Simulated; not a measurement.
## Run report: CH₆Sn, geometry relaxation

System: CH₆Sn.
Method: RKS PBE-D4/def2-SVP.

The input holds or restrains some coordinates. It belongs to a series of runs on one base structure; here: pulled along the bonds that form and break, towards end B. Figures and captions count atoms from 1; the log counts them from 0 in places.

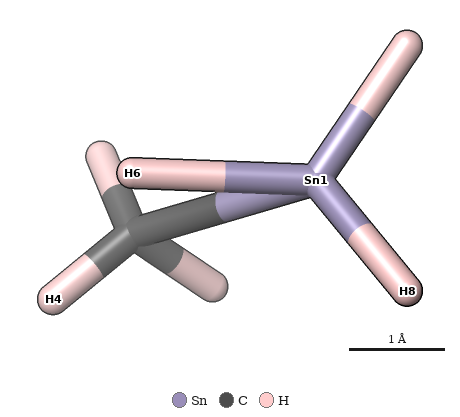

Fig. 1: The starting structure (stick view, seen at a tilt; atoms are numbered from 1 in the order of the input). Sticks mark near contacts. Bond lengths as drawn: C–H 1.11 Å, C–Sn 2.35 Å and H–Sn 1.74 to 1.94 Å.

## The input
```yaml
crystal:
  periodic: [false, false, false]
  atoms:
    - { symbol: Sn, position_ang: [0.0, 0.0, 0.0] }
    - { symbol: C, position_ang: [1.4021, 0.0, 1.8859] }
    - { symbol: H, position_ang: [0.4025, -0.3092, 2.2564] }
    - { symbol: H, position_ang: [2.1697, -0.7111, 2.2564] }
    - { symbol: H, position_ang: [1.6341, 1.0203, 2.2564] }
    - { symbol: H, position_ang: [1.889, 0.0, 0.442] }
    - { symbol: H, position_ang: [-0.8195, 1.4198, -0.5794] }
    - { symbol: H, position_ang: [-0.8195, -1.4198, -0.5794] }
basis:
  gaussian: { orbitals: def2-SVP }
hamiltonian:
  xc: pbe
  dispersion: d4
relax:
  f_tol: 0.15
  max_steps: 25
  restrain:
    - { distance: [1, 5], at: 1.11, k: 30.0 }
    - { distance: [0, 1], at: 3.35, k: 30.0 }
    - { distance: [0, 5], at: 2.94, k: 30.0 }
```

Machine: 1 thread of Intel Xeon (Sapphire Rapids), 32 GiB of memory available, shared host.

Launched with:
```bash
dft run input.yaml --threads 1 --pin off --max-ram 2048MiB --backend cpu --events-out ev --progress --plain --runs-dir out
```

## The program's output
```
The last accepted step is kept in [file] (removed where the run ends without a failure and the disk answers)
Engine: dft, x86_64-unknown-linux-gnu
Functional definition: PBE
  parameter kappa = 0.804
  parameter beta = 0.06672455060314922
  exchange = pbe_x(kappa = kappa, mu = beta*pi^2/3)
  correlation = pbe_c(beta = beta)
797 factors; their error is unknown
mean field evaluation 1: about -6948.7735 eV, gradient 5.8e1 eV
mean field evaluation 2: about -6921.0550 eV, gradient 9.8e1 eV
mean field evaluation 4: about -6957.0994 eV, gradient 1.6e1 eV
mean field evaluation 8: about -6958.5584 eV, gradient 9.0e-2 eV
mean field evaluation 16: about -6958.5424 eV, gradient 6.4e-5 eV
mean field -6958.54240432 eV, -255.7217166892 hartree, gradient 1.9e-5 eV, S^2 0.000000; 1 other end points of the search recorded, 0 dependent functions left out
the calculation of the forces begins
reference -6958.54244276 eV, -255.7217181019 hartree; 17, 17 occupied and 53, 53 virtual orbitals, 797 factors
relax step   1: F+E_penalty+E_count = -6958.65263039 eV  Δ(F+E_penalty+E_count) = +0.000e0 eV  max|allowed force component| = 2.469e0 eV/Å  E_restraint = 32.56758487 eV  max|allowed force component, restraints' pulls added| = 4.602e1 eV/Å  Δτ_max = 0.0000 Å  (39 SCF iters, accepted)
  distance C 1 - H 5 = 1.5238 Å
  distance Sn 0 - C 1 = 2.3500 Å
  distance Sn 0 - H 5 = 1.9400 Å
these checks for a lower state are left out or cut short: starts, cluster_reference, orbital_swaps, neighbouring_geometries, increment
797 factors; their error is unknown
mean field -6958.24824017 eV, -255.7109063562 hartree, gradient 8.0e-6 eV, S^2 0.000000; 0 other end points of the search recorded, 0 dependent functions left out
the calculation of the forces begins
reference -6958.24827842 eV, -255.7109077618 hartree; 17, 17 occupied and 53, 53 virtual orbitals, 797 factors
relax step   2: F+E_penalty+E_count = -6958.36716978 eV  Δ(F+E_penalty+E_count) = +2.855e-1 eV  max|allowed force component| = 2.519e0 eV/Å  E_restraint = 18.48916163 eV  max|allowed force component, restraints' pulls added| = 3.226e1 eV/Å  Δτ_max = 0.1950 Å  (37 SCF iters, accepted)
  distance C 1 - H 5 = 1.4959 Å
  distance Sn 0 - C 1 = 2.6035 Å
  distance Sn 0 - H 5 = 2.2144 Å
these checks for a lower state are left out or cut short: starts, cluster_reference, orbital_swaps, neighbouring_geometries, increment
797 factors; their error is unknown
mean field evaluation 32: about -6958.0129 eV, gradient 7.9e-1 eV
mean field -6958.04267574 eV, -255.7033520028 hartree, gradient 8.7e-6 eV, S^2 0.000000; 0 other end points of the search recorded, 0 dependent functions left out
the calculation of the forces begins
reference -6958.04271305 eV, -255.7033533740 hartree; 17, 17 occupied and 53, 53 virtual orbitals, 797 factors
relax step   3: F+E_penalty+E_count = -6958.16548593 eV  Δ(F+E_penalty+E_count) = +2.017e-1 eV  max|allowed force component| = 4.001e0 eV/Å  E_restraint = 8.05862072 eV  max|allowed force component, restraints' pulls added| = 1.846e1 eV/Å  Δτ_max = 0.1949 Å  (49 SCF iters, accepted)
  distance C 1 - H 5 = 1.3943 Å
  distance Sn 0 - C 1 = 2.8522 Å
  distance Sn 0 - H 5 = 2.4832 Å
these checks for a lower state are left out or cut short: starts, cluster_reference, orbital_swaps, neighbouring_geometries, increment
797 factors; their error is unknown
mean field -6958.68985071 eV, -255.7271352441 hartree, gradient 2.3e-5 eV, S^2 0.000000; 0 other end points of the search recorded, 0 dependent functions left out
the calculation of the forces begins
reference -6958.68988849 eV, -255.7271366325 hartree; 17, 17 occupied and 53, 53 virtual orbitals, 797 factors
relax step   4: F+E_penalty+E_count = -6958.80530623 eV  Δ(F+E_penalty+E_count) = -6.398e-1 eV  max|allowed force component| = 4.696e0 eV/Å  E_restraint = 1.88207882 eV  max|allowed force component, restraints' pulls added| = 9.987e0 eV/Å  Δτ_max = 0.1946 Å  (35 SCF iters, accepted)
  distance C 1 - H 5 = 1.2275 Å
  distance Sn 0 - C 1 = 3.0855 Å
  distance Sn 0 - H 5 = 2.7358 Å
these checks for a lower state are left out or cut short: starts, cluster_reference, orbital_swaps, neighbouring_geometries, increment
797 factors; their error is unknown
mean field -6960.05249010 eV, -255.7772113181 hartree, gradient 1.0e-5 eV, S^2 0.000000; 0 other end points of the search recorded, 0 dependent functions left out
the calculation of the forces begins
reference -6960.05252840 eV, -255.7772127256 hartree; 17, 17 occupied and 53, 53 virtual orbitals, 797 factors
relax step   5: F+E_penalty+E_count = -6960.16228921 eV  Δ(F+E_penalty+E_count) = -1.357e0 eV  max|allowed force component| = 4.293e0 eV/Å  E_restraint = 0.12684759 eV  max|allowed force component, restraints' pulls added| = 4.201e0 eV/Å  Δτ_max = 0.1947 Å  (34 SCF iters, accepted)
  distance C 1 - H 5 = 1.1196 Å
  distance Sn 0 - C 1 = 3.2672 Å
  distance Sn 0 - H 5 = 2.9012 Å
these checks for a lower state are left out or cut short: starts, cluster_reference, orbital_swaps, neighbouring_geometries, increment
797 factors; their error is unknown
mean field evaluation 64: about -6961.2524 eV, gradient 2.8e-5 eV
mean field -6961.25244082 eV, -255.8213086938 hartree, gradient 9.3e-6 eV, S^2 0.000000; 0 other end points of the search recorded, 0 dependent functions left out
the calculation of the forces begins
reference -6961.25247871 eV, -255.8213100862 hartree; 17, 17 occupied and 53, 53 virtual orbitals, 797 factors
relax step   6: F+E_penalty+E_count = -6961.35936851 eV  Δ(F+E_penalty+E_count) = -1.197e0 eV  max|allowed force component| = 2.613e0 eV/Å  E_restraint = 0.00244036 eV  max|allowed force component, restraints' pulls added| = 2.661e0 eV/Å  Δτ_max = 0.1948 Å  (31 SCF iters, accepted)
  distance C 1 - H 5 = 1.1196 Å
  distance Sn 0 - C 1 = 3.3577 Å
  distance Sn 0 - H 5 = 2.9365 Å
these checks for a lower state are left out or cut short: starts, cluster_reference, orbital_swaps, neighbouring_geometries, increment
797 factors; their error is unknown
mean field -6961.91519853 eV, -255.8456645905 hartree, gradient 7.7e-6 eV, S^2 0.000000; 0 other end points of the search recorded, 0 dependent functions left out
the calculation of the forces begins
reference -6961.91523669 eV, -255.8456659928 hartree; 17, 17 occupied and 53, 53 virtual orbitals, 797 factors
relax step   7: F+E_penalty+E_count = -6962.02117815 eV  Δ(F+E_penalty+E_count) = -6.618e-1 eV  max|allowed force component| = 8.301e-1 eV/Å  E_restraint = 0.04979931 eV  max|allowed force component, restraints' pulls added| = 2.228e0 eV/Å  Δτ_max = 0.1946 Å  (27 SCF iters, accepted)
  distance C 1 - H 5 = 1.1223 Å
  distance Sn 0 - C 1 = 3.4046 Å
  distance Sn 0 - H 5 = 2.9538 Å
these checks for a lower state are left out or cut short: starts, cluster_reference, orbital_swaps, neighbouring_geometries, increment
797 factors; their error is unknown
mean field -6962.19225875 eV, -255.8558463657 hartree, gradient 1.1e-5 eV, S^2 0.000000; 0 other end points of the search recorded, 0 dependent functions left out
the calculation of the forces begins
reference -6962.19229626 eV, -255.8558477440 hartree; 17, 17 occupied and 53, 53 virtual orbitals, 797 factors
relax step   8: F+E_penalty+E_count = -6962.29940864 eV  Δ(F+E_penalty+E_count) = -2.782e-1 eV  max|allowed force component| = 5.084e-1 eV/Å  E_restraint = 0.01783139 eV  max|allowed force component, restraints' pulls added| = 1.144e0 eV/Å  Δτ_max = 0.1949 Å  (25 SCF iters, accepted)
  distance C 1 - H 5 = 1.1167 Å
  distance Sn 0 - C 1 = 3.3797 Å
  distance Sn 0 - H 5 = 2.9562 Å
these checks for a lower state are left out or cut short: starts, cluster_reference, orbital_swaps, neighbouring_geometries, increment
797 factors; their error is unknown
mean field -6962.25693071 eV, -255.8582230163 hartree, gradient 1.2e-5 eV, S^2 0.000000; 0 other end points of the search recorded, 0 dependent functions left out
the calculation of the forces begins
reference -6962.25696778 eV, -255.8582243788 hartree; 17, 17 occupied and 53, 53 virtual orbitals, 797 factors
relax step   9: F+E_penalty+E_count = -6962.36620124 eV  Δ(F+E_penalty+E_count) = -6.679e-2 eV  max|allowed force component| = 1.716e-1 eV/Å  E_restraint = 0.00017681 eV  max|allowed force component, restraints' pulls added| = 1.243e-1 eV/Å  Δτ_max = 0.1943 Å  (26 SCF iters, accepted)
  distance C 1 - H 5 = 1.1083 Å
  distance Sn 0 - C 1 = 3.3472 Å
  distance Sn 0 - H 5 = 2.9389 Å
797 factors; their error is unknown
mean field evaluation 96: about -6962.2719 eV, gradient 2.1e-1 eV
```

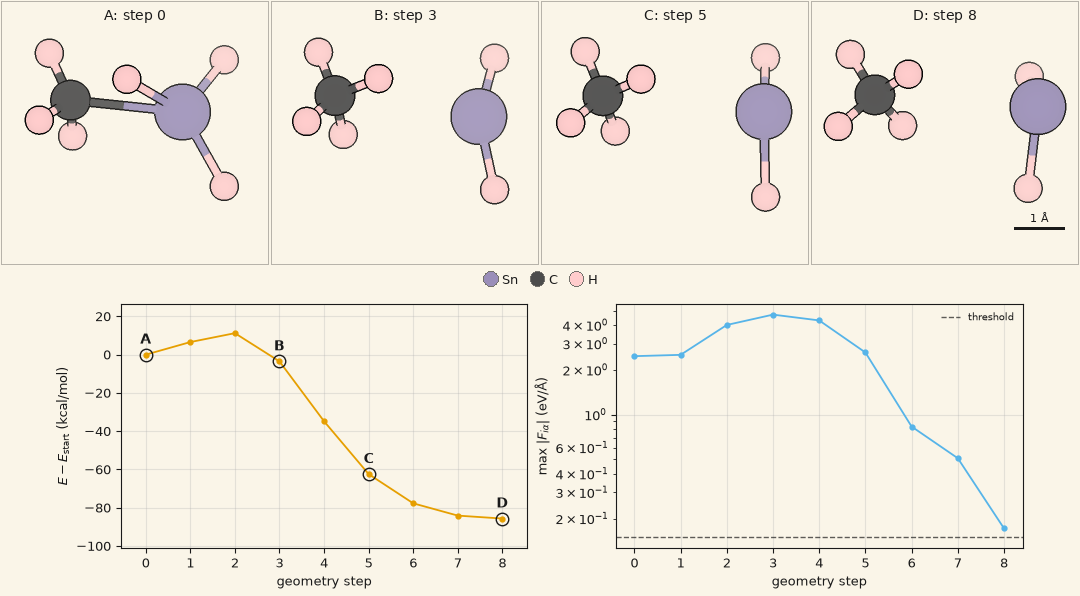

Fig. 2: Frames of the restrained relaxation (ball-and-stick view, seen at a tilt) above the curves, on which the letters mark them (the first geometry is step 0 here and step 1 in the log).

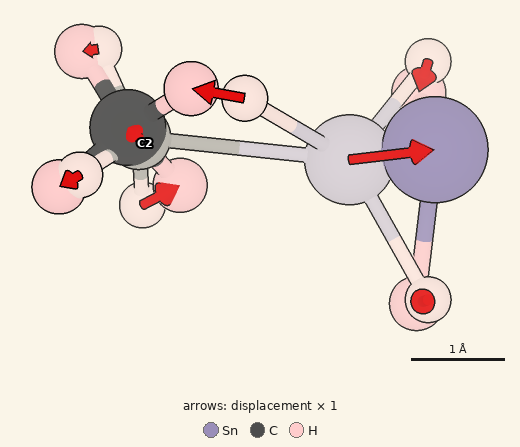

Fig. 3: Start (faint) and end (solid) with the displacements as red arrows, at true length (ball-and-stick view, seen at a tilt). The two geometries are laid on each other by the best rigid fit. Sn1 moves most after the best rigid fit: 0.99 Å. Largest moves by element: Sn 0.99 Å, H 0.59 Å, C 0.24 Å. Distances before and after: Sn1–H6 1.940 → 2.939 Å, Sn1–C2 2.350 → 3.347 Å, C2–H6 1.524 → 1.108 Å, Sn1–H7 1.739 → 1.796 Å. New bonds form: C2–H6 (1.52 → 1.11 Å). Bonds break: Sn1–C2 (2.35 → 3.35 Å), Sn1–H6 (1.94 → 2.94 Å). Among the angles that change: H7–Sn1–H8 109.5° → 87.9°. The energy falls by 85.6 kcal/mol in 8 geometry steps. The largest force component goes from 2.5 to 0.17 eV/Å. (Atoms are counted from 1 in the order of the input.)

```
mean field -6962.25693071 eV, -255.8582230163 hartree, gradient 1.2e-5 eV, S^2 0.000000; 1 other end points of the search recorded, 0 dependent functions left out
the calculation of the forces begins
reference -6962.25696778 eV, -255.8582243788 hartree; 17, 17 occupied and 53, 53 virtual orbitals, 797 factors
Total energy: -6962.36623831 eV, -255.8622399966 hartree
Atom 0 at    -0.062453    -0.037732    -0.975022 Å, force     0.033245    -0.016968    -0.031958 eV/Å
Atom 1 at     1.651295     0.019976     1.899660 Å, force    -0.106724    -0.010469    -0.171606 eV/Å
Atom 2 at     0.580479    -0.238772     1.749246 Å, force    -0.036629    -0.000013     0.074789 eV/Å
Atom 3 at     2.118168    -0.776635     2.505460 Å, force     0.000571    -0.033457     0.017027 eV/Å
Atom 4 at     1.716395     0.993439     2.416994 Å, force    -0.005006     0.016601    -0.000425 eV/Å
Atom 5 at     2.176085     0.081581     0.925458 Å, force     0.065125     0.029770     0.020640 eV/Å
Atom 6 at    -1.148675     1.227029    -0.306552 Å, force     0.019544     0.091193     0.048858 eV/Å
Atom 7 at    -1.172894    -1.268886    -0.276943 Å, force     0.029873    -0.076657     0.042675 eV/Å
Dipole moment:     0.221057     0.002253     0.067572 e Å
```

## Trajectory as extended XYZ (Å, eV, eV/Å), 9 frames, from step=1 to step=9
```
8
Properties=species:S:1:pos:R:3:forces:R:3 step=1 energy=-6958.65263
Sn    0.0000    0.0000    0.0000    1.0903   0.0667  -2.4688
C     1.4021    0.0000    1.8859   -0.7817   0.3359   1.7733
H     0.4025   -0.3092    2.2564    0.6197  -0.0558   1.1710
H     2.1697   -0.7111    2.2564   -0.1471  -0.1840  -0.6882
H     1.6341    1.0203    2.2564   -0.2376  -0.0931  -0.2232
H     1.8890    0.0000    0.4420   -1.3042  -0.0660  -0.9983
H    -0.8195    1.4198   -0.5794    0.4173  -0.0421   0.7015
H    -0.8195   -1.4198   -0.5794    0.3433   0.0383   0.7326
8
Properties=species:S:1:pos:R:3:forces:R:3 step=2 energy=-6958.36717
Sn   -0.1554    0.0003   -0.1177    2.5193  -0.0601  -1.1767
C     1.4622    0.0012    1.9223   -1.7183   0.5584  -0.8069
H     0.4124   -0.3079    2.2597    1.0661   0.1178  -0.0451
H     2.1764   -0.7169    2.2573    0.8696  -1.0089   0.2686
H     1.6358    1.0235    2.2577    0.1521   0.3927   0.1220
H     1.9670   -0.0003    0.5141   -2.2567  -0.0128   0.6800
H    -0.8198    1.4227   -0.5776   -0.2871   1.1226   0.4780
H    -0.8202   -1.4227   -0.5775   -0.3450  -1.1098   0.4801
8
Properties=species:S:1:pos:R:3:forces:R:3 step=3 energy=-6958.16549
Sn   -0.3027   -0.0008   -0.2453    4.0011  -0.0812  -1.8054
C     1.5374    0.0055    1.9339   -1.6844   0.8866  -3.3247
H     0.4263   -0.3050    2.2497    1.4857   0.2250  -1.0880
H     2.1890   -0.7282    2.2645    1.6463  -1.8038   1.5957
H     1.6402    1.0284    2.2600    0.5083   0.6951   0.5525
H     2.0224    0.0001    0.6267   -2.4709   0.0901   2.9598
H    -0.8267    1.4388   -0.5756   -1.7392   2.3956   0.5789
H    -0.8274   -1.4388   -0.5757   -1.7468  -2.4074   0.5311
8
Properties=species:S:1:pos:R:3:forces:R:3 step=4 energy=-6958.80531
Sn   -0.4064   -0.0026   -0.4099    4.6962   0.0373  -1.3461
C     1.6174    0.0150    1.9190   -2.5194   0.3902  -2.9361
H     0.4498   -0.3003    2.2243    2.2581   0.3853  -1.4408
H     2.2121   -0.7524    2.2936    1.5204  -1.4797   1.9668
H     1.6498    1.0379    2.2692    0.7228   0.5792   0.6873
H     2.0599    0.0031    0.7741   -2.0083   0.1679   2.2212
H    -0.8619    1.4762   -0.5654   -2.3301   2.6889   0.4433
H    -0.8623   -1.4768   -0.5667   -2.3398  -2.7690   0.4044
8
Properties=species:S:1:pos:R:3:forces:R:3 step=5 energy=-6960.16229
Sn   -0.4133   -0.0028   -0.6044    4.2929   0.0144  -1.6751
C     1.6509    0.0168    1.9280   -2.0041  -0.2944  -0.4476
H     0.5230   -0.2888    2.1788    1.6612   0.2239  -1.2243
H     2.2422   -0.7822    2.3545    0.6130  -0.1418   1.2808
H     1.6707    1.0495    2.2917    0.7458   0.1330   0.6016
H     2.0728    0.0101    0.8909   -1.1214   0.1047  -0.0622
H    -0.9439    1.5401   -0.5496   -2.0895   1.4522   0.7709
H    -0.9441   -1.5427   -0.5517   -2.0979  -1.4921   0.7558
8
Properties=species:S:1:pos:R:3:forces:R:3 step=6 energy=-6961.35937
Sn   -0.3179   -0.0031   -0.7743    2.6134   0.0041  -1.3925
C     1.6443    0.0104    1.9503   -0.6022  -0.0067  -0.5419
H     0.5672   -0.2866    2.1351    0.5055  -0.0476  -0.7902
H     2.2533   -0.7755    2.4024    0.3492   0.0854   0.9622
H     1.6962    1.0474    2.3187    0.5670  -0.0731   0.4781
H     2.0809    0.0111    0.9194   -0.9507   0.0593  -0.1085
H    -1.0325    1.5622   -0.5054   -1.2356   0.1519   0.6988
H    -1.0330   -1.5660   -0.5079   -1.2466  -0.1734   0.6939
8
Properties=species:S:1:pos:R:3:forces:R:3 step=7 energy=-6962.02118
Sn   -0.1913   -0.0030   -0.9220    0.7173  -0.0051  -0.4521
C     1.6365    0.0063    1.9504    0.4121   0.1493  -0.5121
H     0.5783   -0.2917    2.0668   -0.1375  -0.1691  -0.5315
H     2.2496   -0.7583    2.4491    0.1060   0.1419   0.6662
H     1.7124    1.0385    2.3371    0.3246  -0.1374   0.3364
H     2.1082    0.0127    0.9320   -0.8301   0.0276  -0.0317
H    -1.1169    1.5027   -0.4363   -0.2934  -0.5410   0.2639
H    -1.1185   -1.5071   -0.4388   -0.2991   0.5338   0.2609
8
Properties=species:S:1:pos:R:3:forces:R:3 step=8 energy=-6962.29941
Sn   -0.0920   -0.0061   -0.9587   -0.0474  -0.0026  -0.0273
C     1.6575    0.0075    1.9329    0.0345  -0.0592  -0.2045
H     0.5782   -0.2919    1.9362    0.3213  -0.0037  -0.3154
H     2.2234   -0.7457    2.5127   -0.0875   0.1341   0.3008
H     1.7208    1.0257    2.3582    0.1370  -0.0804   0.1752
H     2.1721    0.0207    0.9420   -0.5084   0.0189  -0.0198
H    -1.1989    1.3320   -0.3899    0.0779  -0.2641   0.0463
H    -1.2027   -1.3423   -0.3950    0.0726   0.2571   0.0446
8
Properties=species:S:1:pos:R:3:forces:R:3 step=9 energy=-6962.36620
Sn   -0.0625   -0.0377   -0.9750    0.0332  -0.0170  -0.0320
C     1.6513    0.0200    1.8997   -0.1067  -0.0105  -0.1716
H     0.5805   -0.2388    1.7492   -0.0366   0.0000   0.0748
H     2.1182   -0.7766    2.5055    0.0006  -0.0335   0.0170
H     1.7164    0.9934    2.4170   -0.0050   0.0166  -0.0004
H     2.1761    0.0816    0.9255    0.0651   0.0298   0.0206
H    -1.1487    1.2270   -0.3066    0.0195   0.0912   0.0489
H    -1.1729   -1.2689   -0.2769    0.0299  -0.0767   0.0427
```

## Summary

- outcome: converged under the restraints of the input
- total energy: −6962.3662 eV
- mean-field energy: −6962.2570 eV
- largest force (length of the vector) at the end, held atoms and coordinates included: 0.202 eV/Å
- wall time: 14 s
- peak memory: 0.14 GiB
